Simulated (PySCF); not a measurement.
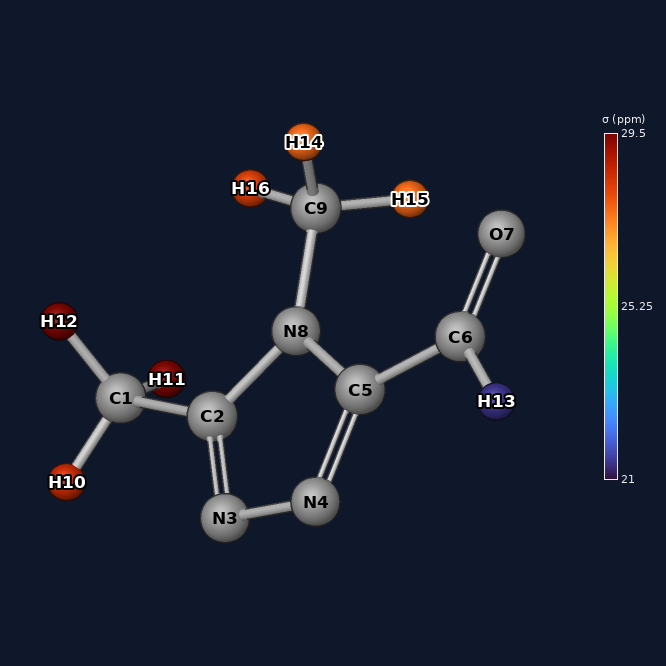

Atoms are coloured by their isotropic NMR shieldings (H only, the others grey). The geometry was computed by an optimisation with GFN2-xTB. No frequency run is at hand to confirm it as a minimum. Level of theory: GIAO PBE0/pcSseg-1 NMR shielding, non-relativistic, gas phase (PySCF 2.14.0).

List the isotropic NMR shieldings of the H atoms.

| atom | σ (ppm) |
| --- | --- |
| H10 | 28.50 |
| H11 | 29.43 |
| H12 | 29.43 |
| H13 | 21.43 |
| H14 | 27.63 |
| H15 | 27.64 |
| H16 | 28.14 |

Time and hardware: the PBE0/pcSseg-1 NMR shielding run behind this (16 atoms in its input) took 31 s (wall time) on one thread of Arm Neoverse V2, with a peak memory of 0.83 GiB. The host was shared, so the time is rough.
